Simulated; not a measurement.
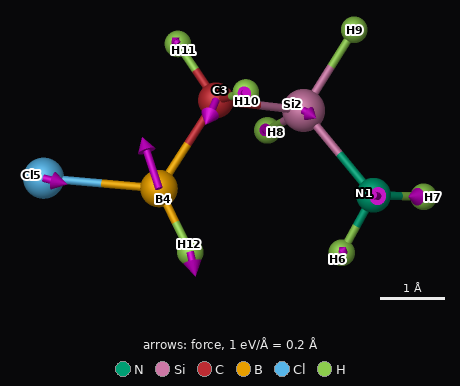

Starting geometry of CH$_{7}$BClNSi (coarse preliminary run) with the computed forces as purple arrows. Style: ball-and-stick. Shown at a tilt.

The start comes from a force field.

Computed with RKS PBE-D4/def2-SVP. Settings: force threshold 0.03 eV/Å; at most 200 steps.

Q: Is this structure relaxed? If not, where do the atoms go?

A: It isn't relaxed: the largest force vector, on B4, is 4.43 eV/Å. The final displacements have little in common with the starting forces (cosine between the two patterns 0.23). The energy falls by 14.8 kcal/mol in 12 accepted moves (14 points after the start). The largest force component goes from 3.5 to 0.015 eV/Å. The line search rejected the trial steps at points 5, 10 of the run, counted from 0. The atom that moves furthest after the best rigid fit is Cl5 (0.61 Å). By element the largest moves are Cl 0.61 Å, H 0.40 Å, N 0.23 Å, B 0.11 Å, C 0.10 Å, Si 0.07 Å. Near-neighbour distances that change, for instance: B4–Cl5 1.877 → 1.771 Å, C3–B4 1.647 → 1.541 Å, B4–H12 1.141 → 1.217 Å, N1–H7 1.092 → 1.024 Å. Among the angles between lasting bonds that change: Si2–N1–H7 104.8° → 117.5°, Si2–N1–H6 107.1° → 118.7°, H6–N1–H7 101.4° → 109.5°. Among other motions, groups turn about C3–B4 by about 25°. The run took 15 s on 4 threads of Intel Xeon Platinum 8488C, on a shared host.
